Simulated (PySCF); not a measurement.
# 1-ethyl-1,4-cyclohexadiene (C8H12): a tour of settings

Which settings matter for 1-ethyl-1,4-cyclohexadiene (C8H12) (`CCC1=CCC=CC1`), and how do bad ones show?

Programs: PySCF 2.14.0, with density-fitted response routines of our own. Each step states its level of theory. These are calculated values for one molecule in the gas phase, unless marked as measured. Atoms are numbered from 0 throughout.

## (1) The starting structure

20 atoms, charge 0, multiplicity 1; geometry from: GFN2-xTB.

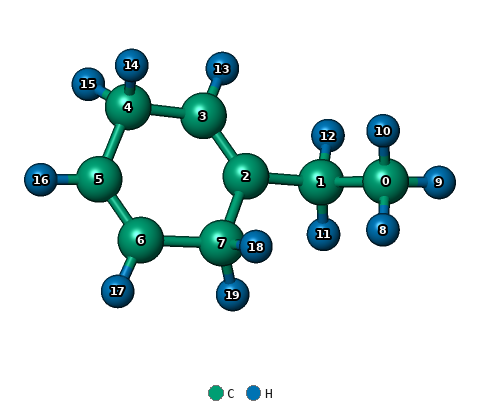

The starting geometry (carbon teal, hydrogen blue), atoms numbered.

## (2) Nuclear shieldings: PBE0/pcSseg-1

What the job is given:

```
{"job": {"kind": "nmr", "xc": "PBE0", "basis": "pcSseg-1"}, "charge": 0, "multiplicity": 1}
C      2.638514    -0.431328     0.338704
C      1.719977     0.193688    -0.712729
C      0.278489     0.180460    -0.283893
C     -0.373204     1.290093     0.029074
C     -1.807259     1.335480     0.456307
C     -2.506647     0.033360     0.225621
C     -1.869080    -1.081068    -0.082664
C     -0.381804    -1.168830    -0.223917
H      2.403582    -1.482862     0.484464
H      3.677621    -0.354621     0.025581
H      2.525167     0.084047     1.290079
H      1.825139    -0.358890    -1.650693
H      2.035155     1.223561    -0.892658
H      0.129877     2.247049    -0.022082
H     -1.867315     1.599257     1.520940
H     -2.326473     2.133564    -0.086753
H     -3.583787     0.047005     0.323340
H     -2.411801    -2.003319    -0.242249
H      0.020741    -1.735697     0.625586
H     -0.132042    -1.740268    -1.125096
```

With the program's defaults for keys left out, this is: GIAO PBE0/pcSseg-1 NMR shielding, non-relativistic, gas phase.

Command:

```sh
$ OMP_NUM_THREADS=1 python probes_run.py task.json out
```

One launch serves the whole session: the jobs run in the order shown.

The program printed:

```text
coarse grid: 16128 points
cycle   1  E = -311.5186774644  dE =  1.049e+00  |g| = 4.433e-01  |ddm| = 4.053e+00
cycle   2  E = -311.5145632378  dE =  4.114e-03  |g| = 4.745e-01  |ddm| = 9.533e-01
cycle   3  E = -311.5748390127  dE = -6.028e-02  |g| = 3.358e-02  |ddm| = 5.411e-01
cycle   4  E = -311.5750212292  dE = -1.822e-04  |g| = 1.732e-02  |ddm| = 5.631e-02
cycle   5  E = -311.5750739194  dE = -5.269e-05  |g| = 8.988e-03  |ddm| = 2.305e-02
cycle   6  E = -311.5750928502  dE = -1.893e-05  |g| = 1.994e-03  |ddm| = 8.813e-03
cycle   7  E = -311.5750938527  dE = -1.003e-06  |g| = 3.481e-04  |ddm| = 2.030e-03
final grid: 154128 points
cycle   8  E = -311.6246609628  dE = -5.184e-05  |g| = 8.844e-03  |ddm| = 4.562e-02
cycle   9  E = -311.6246556912  dE =  5.272e-06  |g| = 9.995e-03  |ddm| = 1.856e-02
cycle  10  E = -311.6246818087  dE = -2.612e-05  |g| = 1.014e-03  |ddm| = 1.025e-02
cycle  11  E = -311.6246820275  dE = -2.188e-07  |g| = 4.376e-04  |ddm| = 1.346e-03
cycle  12  E = -311.6246820767  dE = -4.923e-08  |g| = 5.755e-05  |ddm| = 4.170e-04
cycle  13  E = -311.6246820773  dE = -6.204e-10  |g| = 2.648e-05  |ddm| = 8.152e-05
converged SCF energy = -311.6246820773

GIAO shielding tensors (ppm)
atom      isotropic    diamagn.    paramagn.     s11        s22        s33       span
  0 C      170.400     247.103     -76.703    155.326    170.117    185.758     30.431
  1 C      149.134     245.463     -96.329    134.418    141.407    171.578     37.160
  2 C       42.044     262.598    -220.554    -74.723     40.794    160.061    234.785
  3 C       61.380     253.883    -192.503    -40.110     78.174    146.075    186.185
  4 C      155.173     248.907     -93.734    135.295    164.396    165.828     30.533
  5 C       55.277     254.362    -199.085    -58.937     61.985    162.784    221.721
  6 C       54.915     253.922    -199.007    -58.124     63.599    159.270    217.394
  7 C      154.732     247.168     -92.436    133.961    163.462    166.772     32.812
  8 H       30.453      30.243       0.209     25.666     30.277     35.415      9.749
  9 H       30.545      27.733       2.812     26.371     27.531     37.734     11.363
 10 H       30.973      30.243       0.730     27.124     29.410     36.386      9.262
 11 H       29.776      30.808      -1.032     26.323     28.485     34.521      8.199
 12 H       29.532      31.856      -2.324     25.191     29.313     34.092      8.901
 13 H       25.934      34.082      -8.149     23.198     25.179     29.423      6.225
 14 H       28.753      29.304      -0.551     24.999     26.570     34.690      9.692
 15 H       28.892      29.017      -0.125     24.521     27.480     34.675     10.154
 16 H       25.692      29.148      -3.456     23.623     25.764     27.691      4.068
 17 H       25.664      29.604      -3.940     23.391     26.034     27.567      4.176
 18 H       28.641      30.982      -2.341     23.853     28.732     33.339      9.487
 19 H       29.273      31.043      -1.770     24.541     29.385     33.894      9.353
```

Wall time 22 s (1 thread of Intel Xeon 6975P-C, shared host); peak memory 0.87 GiB.

Shifts follow as δ = σ(reference) − σ, with reference shieldings (ppm) from runs at the same level and on the same kind of geometry: 1H TMS 31.72, 13C TMS 186.9. The references are single molecules in the gas phase. Atoms listed in one row are averaged.

| atoms | environment | σ (ppm) | δ (ppm) | δ scaled to CDCl3 |
| --- | --- | --- | --- | --- |
| C2 | fully substituted alkene carbon | 42.0 | 144.9 | 139.5 |
| C6 | alkene CH | 54.9 | 132.0 | 126.9 |
| C5 | alkene CH | 55.3 | 131.6 | 126.6 |
| C3 | alkene CH | 61.4 | 125.5 | 120.6 |
| C1 | allylic sp3 CH2 | 149.1 | 37.8 | 35.0 |
| C7 | allylic sp3 CH2 | 154.7 | 32.2 | 29.5 |
| C4 | allylic sp3 CH2 | 155.2 | 31.8 | 29.1 |
| C0 | methyl carbon | 170.4 | 16.5 | 14.2 |
| H17 | hydrogen on an alkene CH | 25.66 | 6.05 | 5.81 |
| H16 | hydrogen on an alkene CH | 25.69 | 6.02 | 5.79 |
| H13 | hydrogen on an alkene CH | 25.93 | 5.78 | 5.56 |
| H14, H15 | hydrogen on an allylic sp3 CH2 | 28.82 | 2.89 | 2.83 |
| H18, H19 | hydrogen on an allylic sp3 CH2 | 28.96 | 2.76 | 2.71 |
| H11, H12 | hydrogen on an allylic sp3 CH2 | 29.65 | 2.06 | 2.05 |
| H8, H9, H10 | hydrogen on a methyl carbon | 30.66 | 1.06 | 1.10 |

The scaled column applies a straight-line fit of computed shieldings to shifts measured in CDCl3 (root-mean-square error 0.16 ppm for H, 1.9 ppm for C).

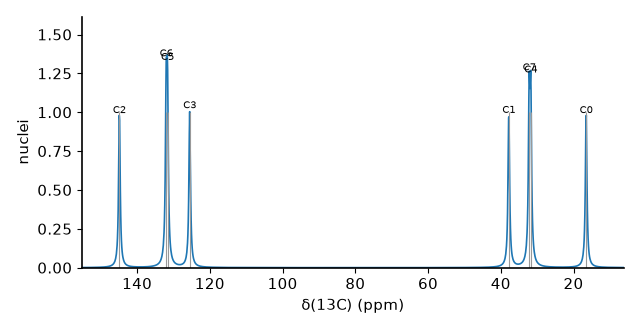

13C lines at the computed shifts, without couplings. Lines are broadened to a width of 0.51 ppm (Lorentzian).

The run also stored atomic charges by several schemes (e):

| atoms | Mulliken | IAO | Hirshfeld | ESP fit |
| --- | --- | --- | --- | --- |
| C0 | -0.28 | -0.41 | -0.12 | -0.04 |
| C1 | -0.14 | -0.25 | -0.07 | -0.12 |
| C2 | -0.37 | 0.01 | 0.01 | -0.04 |
| C3 | -0.11 | -0.17 | -0.06 | -0.24 |
| C4 | -0.09 | -0.27 | -0.07 | 0.00 |
| C5 | -0.17 | -0.16 | -0.05 | -0.12 |
| C6 | -0.16 | -0.15 | -0.05 | -0.34 |
| C7 | -0.05 | -0.27 | -0.07 | 0.18 |

Mulliken charges:

C0 -0.28; C1 -0.14; C2 -0.37; C3 -0.11; C4 -0.09; C5 -0.17; C6 -0.16; C7 -0.05; H8 0.11; H9 0.11; H10 0.11; H11 0.12; H12 0.11; H13 0.07; H14 0.15; H15 0.14; H16 0.09; H17 0.09; H18 0.15; H19 0.13

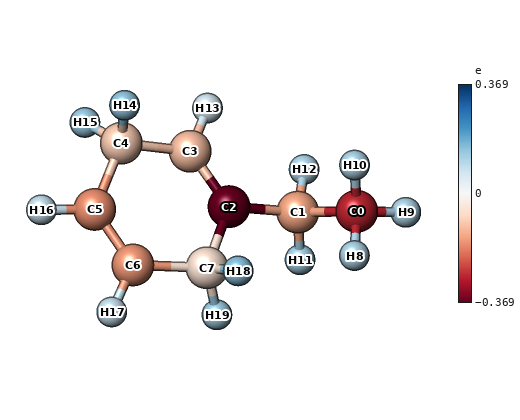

Mulliken charges, as colours on the atoms.

Mayer bond orders: C0–C1 1.04, C1–C2 1.06, C2–C3 1.89, C3–C4 1.06, C4–C5 1.05, C5–C6 1.94, C6–C7 1.06, C7–C2 1.01.

Ring of atoms C2, C3, C4, C5, C6, C7: NICS(0) 1.4, NICS(1) -1.2, NICS(1)zz 1.7 ppm (means of both faces).

## (3) Ultraviolet spectrum: PBE0/def2-SVPD

Same as in step 2 but for these lines:

```diff
@@ -1,2 +1,2 @@
-{"job": {"kind": "nmr", "xc": "PBE0", "basis": "pcSseg-1"}, "charge": 0, "multiplicity": 1}
+{"job": {"kind": "uv", "xc": "PBE0", "basis": "def2-SVPD", "nstates": 6, "ntriplets": 2}, "charge": 0, "multiplicity": 1}
 C      2.638514    -0.431328     0.338704
```

Method: TDDFT PBE0/def2-SVPD, vertical, gas phase, core orbitals frozen in the response.

The program printed:

```text
coarse grid: 16128 points
cycle   1  E = -311.3567306889  dE =  9.708e-01  |g| = 4.269e-01  |ddm| = 1.142e+01
cycle   2  E = -311.3503508509  dE =  6.380e-03  |g| = 4.665e-01  |ddm| = 3.402e+00
cycle   3  E = -311.4103879156  dE = -6.004e-02  |g| = 3.683e-02  |ddm| = 1.727e+00
cycle   4  E = -311.4106314252  dE = -2.435e-04  |g| = 1.940e-02  |ddm| = 2.733e-01
cycle   5  E = -311.4107081731  dE = -7.675e-05  |g| = 8.220e-03  |ddm| = 6.551e-02
cycle   6  E = -311.4107236770  dE = -1.550e-05  |g| = 2.301e-03  |ddm| = 2.123e-02
cycle   7  E = -311.4107250588  dE = -1.382e-06  |g| = 3.531e-04  |ddm| = 6.072e-03
final grid: 154128 points
cycle   8  E = -311.4594108717  dE = -5.908e-05  |g| = 8.512e-03  |ddm| = 2.988e-01
cycle   9  E = -311.4594053761  dE =  5.496e-06  |g| = 9.679e-03  |ddm| = 6.780e-02
cycle  10  E = -311.4594306365  dE = -2.526e-05  |g| = 9.959e-04  |ddm| = 3.589e-02
cycle  11  E = -311.4594308488  dE = -2.122e-07  |g| = 4.430e-04  |ddm| = 3.449e-03
cycle  12  E = -311.4594308994  dE = -5.063e-08  |g| = 7.501e-05  |ddm| = 1.246e-03
cycle  13  E = -311.4594309006  dE = -1.190e-09  |g| = 3.217e-05  |ddm| = 3.761e-04
cycle  14  E = -311.4594309008  dE = -2.566e-10  |g| = 4.780e-06  |ddm| = 8.354e-05
converged SCF energy = -311.4594309008

Static polarisability (au): isotropic 91.315, principal 69.276 90.795 113.874

Singlet excitations
state   eV       nm        f      main configurations
  1   5.9210    209.4   0.00444   H->L 0.93
  2   6.2215    199.3   0.01027   H->L+1 0.89
  3   6.4743    191.5   0.02336   H->L+2 0.59, H-1->L 0.37
  4   6.7915    182.6   0.01774   H-1->L+1 0.44, H->L+3 0.25, H->L+4 0.12
  5   6.8729    180.4   0.00086   H->L+3 0.63, H->L+4 0.26
  6   7.1218    174.1   0.00359   H->L+4 0.48, H-1->L+1 0.29

Triplet excitations (Tamm-Dancoff, eV): 4.3193 4.4195
```

Run time: 36 s. Hardware: 1 thread of Intel Xeon 6975P-C, shared host; peak memory 1.1 GiB.

Frontier orbitals and where they lie:

| orbital | eV | atoms |
| --- | --- | --- |
| HOMO−3 | -9.33 | C1 18 %, C0 13 %, C2 10 % |
| HOMO−2 | -8.60 | C2 13 %, C7 12 %, C1 11 % |
| HOMO−1 | -7.26 | C5 26 %, C6 26 %, C3 14 % |
| HOMO | -6.56 | C3 21 %, C2 20 %, C6 10 % |
| LUMO | 0.48 | C6 16 %, C3 16 %, C2 16 % |
| LUMO+1 | 0.74 | C6 11 %, C5 10 %, C0 9 % |
| LUMO+2 | 0.97 | C6 14 %, C2 12 %, C5 12 % |

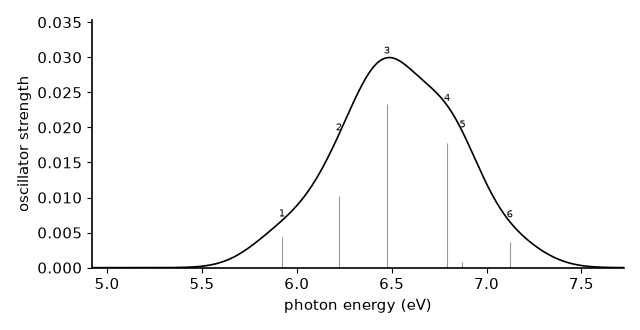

Absorption spectrum from the 6 singlet states computed; above the last one it falls off for lack of states. Lines are broadened to a width of 0.40 eV (Gaussian).

Further results of this job:

| property | computed |
| --- | --- |
| dipole moment (D) | 0.26 |
| polarisability (Å³) | 13.53 |
| HOMO–LUMO gap (eV) | 7.05 |
| −ε(HOMO) (eV) | 6.56 |

(Continued in part 2 of 3.)
